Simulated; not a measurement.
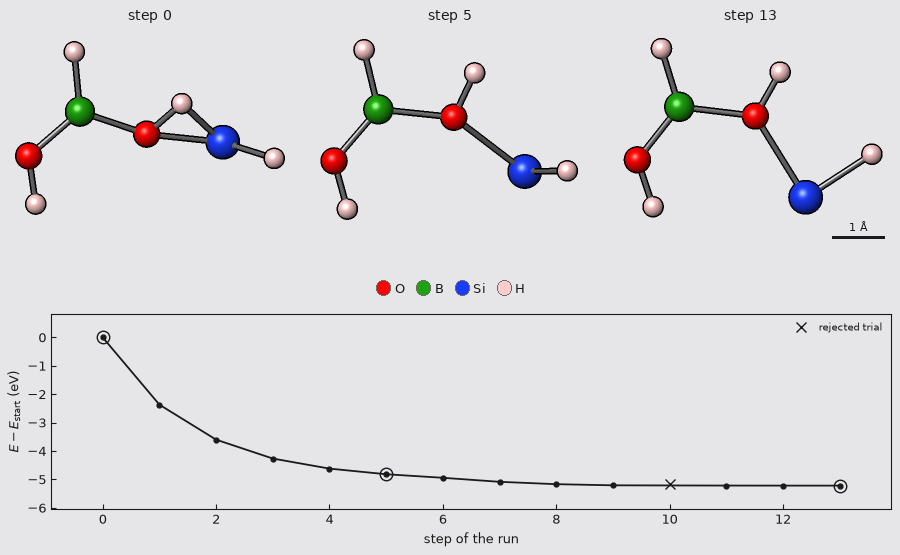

Frames of a relaxation of BSiH4O2 (charge +1), marked on the history of the run. The picture is a ball-and-stick view, seen face on.

The calculation used RKS PBE-D4/def2-SVP. Set-up: force threshold 0.03 eV/Å; at most 250 steps.

**Describe the path.**

The energy falls by 5.217 eV in 12 accepted moves (13 points after the start). Largest force component: 16 eV/Å at the start, 0.0062 eV/Å at the end. The line search rejected the trial step at point 10 of the run, counted from 0. The atom that moves furthest after the best rigid fit is the Si atom (1.19 Å). By element the largest moves are Si 1.19 Å, H 0.62 Å, O 0.52 Å, B 0.10 Å. Among the contacts that change: H–Si 1.349 → 2.525 Å, O–Si 1.546 → 1.888 Å, H–Si 1.469 → 1.533 Å, B–O 1.427 → 1.489 Å. Bonds break, among them: H–Si (1.35 → 2.52 Å). Among the angles between lasting bonds that change: Si–O–H 59.7° → 119.5°, B–O–Si 167.9° → 128.8°, O–Si–H 118.1° → 88.2°. The run took 17 s on 2 threads of Arm Neoverse V2, on a shared host. From step 0 to 5: Si and H atoms move most (0.64 Å), energy −4.816 eV. From step 5 to 13: the Si atom moves most (0.89 Å), energy −0.401 eV.
